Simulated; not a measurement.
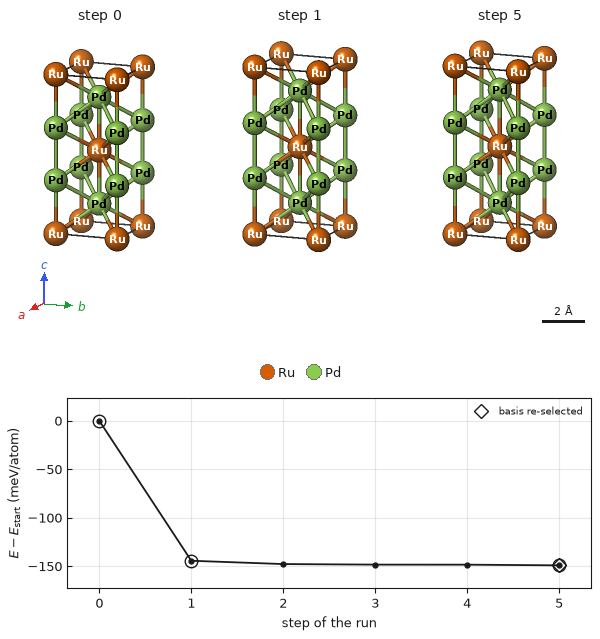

Frames of a relaxation of a crystal of Pd₂Ru (built on the MoSi2 (C11b)_139 type) (coarse preliminary run), marked on the history of the run. Style: ball-and-stick. Shown: the conventional cell (2 times the calculation's cell), slightly off an axis. Lengths and directions refer to the drawn axes.

Case: MoSi2 (C11b) type (I4/mmm, No. 139).

Level of theory: DFT PBE, scalar-relativistic, plane waves, PAW.

Input file:
```yaml
crystal:
  lattice:
    - [-1.5973529709, 1.5973529709, 3.9185065068]
    - [1.5973529709, -1.5973529709, 3.9185065068]
    - [1.5973529709, 1.5973529709, -3.9185065068]
  atoms:
    - { symbol: Ru, position: [0.0, 0.0, 0.0] }
    - { symbol: Pd, position: [0.665, 0.665, 0.0] }
    - { symbol: Pd, position: [0.335, 0.335, 0.0] }
basis:
  ecutwfc: 420
kpoints:
  mp_grid: { grid: [8, 8, 8] }
hamiltonian:
  xc: pbe
scf:
  occupations: { method: gaussian, width: 0.1 }
  lower_state_search: "off"
output:
  forces: true
  stress: true
  eigenvalues: true
relax:
  adjacent_minimum: "off"
  f_tol: 0.04
  max_steps: 70
  cell: { stress_tol: 0.4 }
```

Run as
```bash
dft run input.yaml --threads 1 --pin off --max-ram 2560MiB --backend cpu --events-out ev --progress --plain --runs-dir out
```

> What happens along the run?

Over 4 accepted moves (5 points after the start) the energy falls by 149 meV per atom. Largest force component: 0.029 eV/Å at the start, 0.0015 eV/Å at the end. The pressure goes from 32.24 to 0.00 GPa. At 1 point the geometry stayed and the basis and grid were re-selected for the new cell (energy shift of 0.7 meV per atom at most each time). The largest moves relative to the cell, 0.012 Å, are those of Pd2 and Pd3. Pd3 goes along +c. Ru stays in place. The drawn cell changes as follows: a = b 3.195 → 3.294 Å (+3.1 %), c 7.837 → 8.265 Å (+5.5 %); the volume changes by +12.1 %. Some distances before and after: Ru1–Pd2 2.625 → 2.781 Å, Pd2–Pd3 2.586 → 2.702 Å, Pd2–Pd3 (another image) 2.623 → 2.733 Å, Ru1–Pd2 (another image) 2.603 → 2.693 Å. The space group stays I4/mmm (No. 139). Energy changes below include the shifts from bases selected anew. From step 0 to 1: volume +14.0 %, energy −144 meV per atom. From step 1 to 5: volume −1.7 %, energy −4.7 meV per atom.

| step | E − E(0), meV/atom | largest force component, eV/Å | pressure, GPa | volume, Å³/atom | note |
| --- | --- | --- | --- | --- | --- |
| 0 | 0.00 | 0.0294 | 32.24 | 13.331 |  |
| 1 | -144.27 | 0.1163 | -3.22 | 15.199 |  |
| 2 | -147.68 | 0.0787 | -0.71 | 15.001 |  |
| 3 | -148.25 | 0.0322 | 0.22 | 14.929 |  |
| 4 | -148.30 | 0.0013 | -0.01 | 14.946 |  |
| 5 | -149.01 | 0.0015 | 0.00 | 14.946 | same geometry, new basis |

Cost: the PBE cell relaxation behind this (3 atoms in its input) needed 23 s of wall time on one thread of Arm Neoverse V1, with a peak memory of 0.36 GiB. The host was shared, and the program was a development build.
